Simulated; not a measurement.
# doublet [AlNH4]+ at 4 levels

We compute a comparison of 4 runs (U-r2SCAN/STO-3G, U-revPBE/STO-3G, UBHLYP/STO-3G, UCCSDTQ/STO-3G) of doublet [AlNH4]+. 

Program for the calculation: unnamed code.

54 further runs of the same task are left out: 2 that didn't finish, 52 set aside as unsound or not needed.

**1. The structure to begin with**

[AlNH4]+ has 6 atoms, charge +1, and is taken as a doublet. SMILES of the parent species: `[H][Al]([H])[NH2]`. The shape comes from GFN2-xTB, which is rough for such elements, and wasn't checked as a minimum. That shape belongs to the parent species and isn't relaxed for this state.

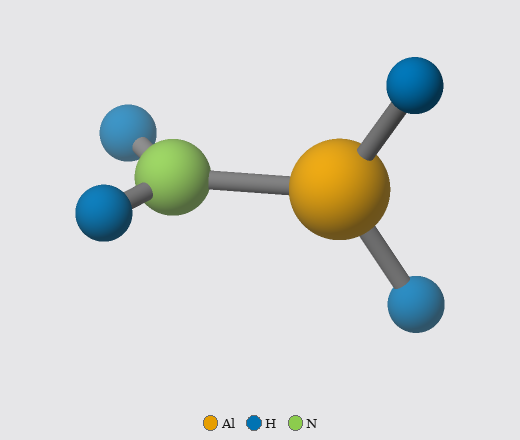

The structure, seen from a chosen angle (aluminium amber, hydrogen blue, nitrogen green).

**2. The energy at U-r2SCAN/STO-3G (run 1)**

input.yaml reads:

```yaml
crystal:
  periodic: [false, false, false]
  atoms:
    - {symbol: Al, position_ang: [0.411220, 0.709780, 0.004090]}
    - {symbol: H, position_ang: [1.951140, 0.754090, 0.040220]}
    - {symbol: H, position_ang: [-0.317540, 2.068550, -0.020570]}
    - {symbol: "N", position_ang: [-0.477760, -0.827010, -0.006690]}
    - {symbol: H, position_ang: [-0.803830, -1.337930, -0.819770]}
    - {symbol: H, position_ang: [-0.763230, -1.367490, 0.802720]}
basis:
  gaussian: {orbitals: STO-3G}
total_charge: 1
magnetization: {spin_polarized: true, initial_magnetization: 1}
hamiltonian: {xc: r2scan}
accuracy: high
```

Launch:

```sh
dft run input.yaml --threads 1 --pin off --max-ram 2610MiB --events-out events.jsonl --progress --plain --runs-dir runs
```

The log of the run:

```text
Warning: RAYON_NUM_THREADS=1 ignored (pool sized by the plan → 1); use --threads N
Functional definition: r2SCAN
  name "r2SCAN"
  parameter k0 = 0.174
  parameter k1 = 0.065
  parameter a1 = 4.9479
  exchange = r2scan_x(k0 = k0, k1 = k1, a1 = a1)
  correlation = r2scan_c
312 factors; integrals over basis functions are off by at most 1.4e-8 eV
mean field evaluation 1: about -8035.7203 eV, gradient 3.1e1 eV
mean field evaluation 2: about -7997.1605 eV, gradient 7.1e1 eV
mean field evaluation 4: about -8044.6995 eV, gradient 3.6e0 eV
mean field evaluation 8: about -8044.7513 eV, gradient 1.2e-1 eV
mean field evaluation 16: about -8044.7514 eV, gradient 1.5e-5 eV
mean field -8044.75141665 eV, -295.6391616336 hartree, gradient 5.8e-8 eV, S^2 0.755987; 0 other end points of the search recorded, 0 dependent functions left out
reference -8044.75141764 eV, -295.6391616698 hartree; 12, 11 occupied and 6, 7 virtual orbitals, 312 factors
Total energy: -8044.75141764 eV, -295.6391616698 hartree
```

Run time: 3.6 s. Hardware: 1 thread of Intel Xeon Platinum 8488C (Sapphire Rapids), shared host; peak memory 0.26 GiB.

**3. A single-point energy at U-revPBE/STO-3G (run 2)**

run.yaml reads:

```yaml
crystal:
  periodic: [false, false, false]
  atoms:
    - {symbol: Al, position_ang: [0.411220, 0.709780, 0.004090]}
    - {symbol: H, position_ang: [1.951140, 0.754090, 0.040220]}
    - {symbol: H, position_ang: [-0.317540, 2.068550, -0.020570]}
    - {symbol: N, position_ang: [-0.477760, -0.827010, -0.006690]}
    - {symbol: H, position_ang: [-0.803830, -1.337930, -0.819770]}
    - {symbol: H, position_ang: [-0.763230, -1.367490, 0.802720]}
basis:
  gaussian:
    orbitals: STO-3G
accuracy: high
magnetization:
  spin_polarized: true
  initial_magnetization: 1
hamiltonian:
  xc: {name: revPBE}
total_charge: 1
```

Launch:

```sh
dft run run.yaml --threads 1 --pin off --max-ram 2610MiB --events-out events.jsonl --progress --plain --runs-dir runs
```

The log of the run:

```text
Warning: RAYON_NUM_THREADS=1 ignored (pool sized by the plan → 1); use --threads N
Functional definition: revPBE
  name "revPBE"
  parameter kappa = 1.245
  parameter beta = 0.06672455060314922
  exchange = pbe_x(kappa = kappa, mu = beta*pi^2/3)
  correlation = pbe_c(beta = beta)
312 factors; integrals over basis functions are off by at most 1.4e-8 eV
mean field evaluation 1: about -8034.5929 eV, gradient 3.3e1 eV
mean field evaluation 2: about -7989.6848 eV, gradient 7.8e1 eV
mean field evaluation 4: about -8044.3631 eV, gradient 2.6e0 eV
mean field evaluation 8: about -8044.3628 eV, gradient 2.4e-1 eV
mean field evaluation 16: about -8044.3634 eV, gradient 1.8e-6 eV
mean field -8044.36335464 eV, -295.6249006177 hartree, gradient 1.1e-8 eV, S^2 0.753101; 0 other end points of the search recorded, 0 dependent functions left out
reference -8044.36335720 eV, -295.6249007119 hartree; 12, 11 occupied and 6, 7 virtual orbitals, 312 factors
Total energy: -8044.36335720 eV, -295.6249007119 hartree
```

It took 1.4 s on 1 thread of Intel Xeon Platinum 8488C (Sapphire Rapids), shared host; peak memory 0.16 GiB.

Run 3 isn't shown in full; the table further down has it.

**4. A single-point energy at UCCSDTQ/STO-3G (run 4)**

in.yaml reads:

```yaml
crystal:
  periodic: [false, false, false]
  atoms:
    - {symbol: Al, position_ang: [0.411220, 0.709780, 0.004090]}
    - {symbol: H, position_ang: [1.951140, 0.754090, 0.040220]}
    - {symbol: H, position_ang: [-0.317540, 2.068550, -0.020570]}
    - {symbol: "N", position_ang: [-0.477760, -0.827010, -0.006690]}
    - {symbol: H, position_ang: [-0.803830, -1.337930, -0.819770]}
    - {symbol: H, position_ang: [-0.763230, -1.367490, 0.802720]}
basis:
  gaussian:
    orbitals: STO-3G
total_charge: 1
magnetization:
  spin_polarized: true
  initial_magnetization: 1
correlation:
  method: ccsdtq
  frozen_orbitals: {Al: 5, H: 0, "N": 1}
accuracy: high
scf:
  omitted_lower_state_checks: [cluster_reference, increment]
```

Launch:

```sh
dft run in.yaml --threads 1 --pin off --max-ram 2610MiB --events-out events.jsonl --progress --plain --runs-dir runs
```

The log of the run:

```text
Warning: RAYON_NUM_THREADS=1 ignored (pool sized by the plan → 1); use --threads N
[... 12 lines left out ...]
6 core orbitals not correlated: weight in the atoms' cores, before any rotation towards them, 0.999 or more for the frozen orbitals, at most 0.001 for the correlated occupied ones
[... 33 lines left out ...]
Total energy: -8027.17764929 eV, -294.9933375948 hartree
Checks for a lower state left out: cluster_reference, increment
```

Run time: 30 s. Hardware: 1 thread of Intel Xeon Platinum 8488C (Sapphire Rapids), shared host; peak memory 0.21 GiB.

**5. The series**

```
run            level  frozen core orbitals  energy (Eh)   ⟨S²⟩  wall time
  1  U-r2SCAN/STO-3G                     –  -295.639162  0.756      3.6 s
  2  U-revPBE/STO-3G                     –  -295.624901  0.753      1.4 s
  3    UBHLYP/STO-3G                     –  -295.667792  0.756      2.1 s
  4   UCCSDTQ/STO-3G                     6  -294.993338  0.760       30 s
```

**6. Results**

| quantity | value |
| --- | --- |
| run 4: total energy | -294.99334 Eh |
| run 4: correlation energy (6 core orbitals frozen) | -95.2 mEh |
| run 4: ⟨S²⟩ of the reference determinant | 0.760 |
| run 4: T1 diagnostic | 0.021 |

In words: Totals of different functionals can't be ranked against each other. In runs 1, 2, 3, 4 the basis is minimal, so the values are rough. All runs together took 37 s, the longest 30 s.
